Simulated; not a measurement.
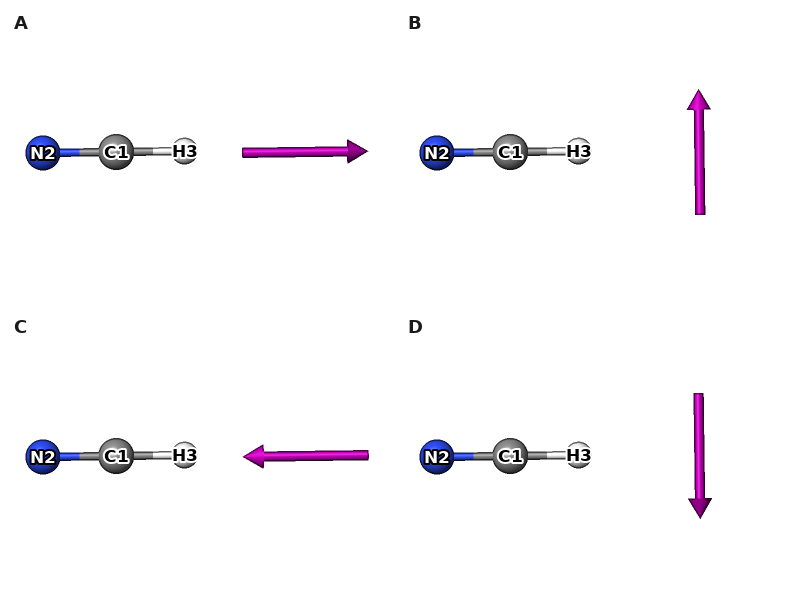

The same molecule four times, each with an arrow. The computed structure is the end point of a PBE0-D4/def2-TZVP optimisation. No frequency run is at hand to confirm it as a minimum. Level of theory: RKS PBE0-D4/def2-TZVP.

Which arrow points along the dipole moment, from the negative to the positive end?

A. The dipole moment is 3.03 D; it points from the side of N2 to the side of H3 (the outermost atoms at the two ends).

Timing: the PBE0-D4/def2-TZVP relaxation behind this (3 atoms in its input) took 1.4 s of wall time on 2 threads (processor not recorded). The program was a development build.
